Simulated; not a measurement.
**Run report: AlNH₂OF, single-point calculation**

- system: AlNH₂OF, multiplicity 2
- method: PBE/def2-TZVP, UKS

The geometry was optimised with PBE0/def2-SVP.

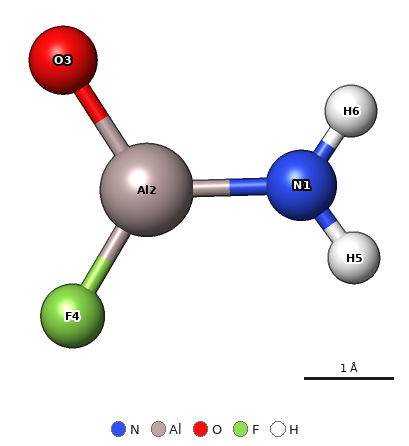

Fig. 1: The input geometry (ball-and-stick view, seen at a tilt; atoms are numbered from 1 in the order of the input). Sticks mark near contacts.

## Key numbers

```csv
quantity,value
outcome,converged
total energy,−473.264522 hartree
basis functions,142
⟨S²⟩,0.753
SCF solution under orbital rotations,stable
hardware,"1 thread of Arm Neoverse V2, 24 GiB of memory available, shared host"
wall time,25 s
peak memory,0.27 GiB
```

## Input file
```yaml
crystal:
  periodic: [false, false, false]
  atoms:
    - {symbol: N, position_ang: [-0.571430, 0.930448, -0.532623]}
    - {symbol: Al, position_ang: [-0.181221, -0.640567, 0.138253]}
    - {symbol: O, position_ang: [1.396184, -0.966112, 0.815807]}
    - {symbol: F, position_ang: [-1.275685, -1.884792, 0.164321]}
    - {symbol: H, position_ang: [-1.468836, 1.170250, -0.937567]}
    - {symbol: H, position_ang: [0.057088, 1.723773, -0.573492]}
basis:
  gaussian: {orbitals: def2-TZVP}
magnetization: {spin_polarized: true, initial_magnetization: 1}
hamiltonian: {xc: {name: PBE}}
```

Launch command:
```bash
dft run job.yaml --threads 1 --pin off --max-ram 3480MiB --events-out events.jsonl --progress --plain --runs-dir runs
```

## The program's output
```
Functional definition: PBE
  name "PBE"
  parameter kappa = 0.804
  parameter beta = 0.06672455060314922
  exchange = pbe_x(kappa = kappa, mu = beta*pi^2/3)
  correlation = pbe_c(beta = beta)
809 factors; their error is unknown
mean field evaluation 1: about -12863.8174 eV, gradient 6.4e1 eV
mean field evaluation 2: about -12813.7571 eV, gradient 1.1e2 eV
mean field evaluation 4: about -12866.4556 eV, gradient 4.6e1 eV
mean field evaluation 8: about -12878.1846 eV, gradient 7.7e-1 eV
mean field evaluation 16: about -12878.1800 eV, gradient 1.9e-2 eV
mean field evaluation 32: about -12878.1837 eV, gradient 2.6e-5 eV
mean field evaluation 64: about -12877.8485 eV, gradient 9.4e-1 eV
mean field -12878.18365383 eV, -473.2645201317 hartree, gradient 5.5e-6 eV, S^2 0.752806; 6 other end points of the search recorded, 0 dependent functions left out
reference -12878.18369335 eV, -473.2645215844 hartree; 20, 19 occupied and 122, 123 virtual orbitals, 809 factors
Total energy: -12878.18369335 eV, -473.2645215844 hartree
```
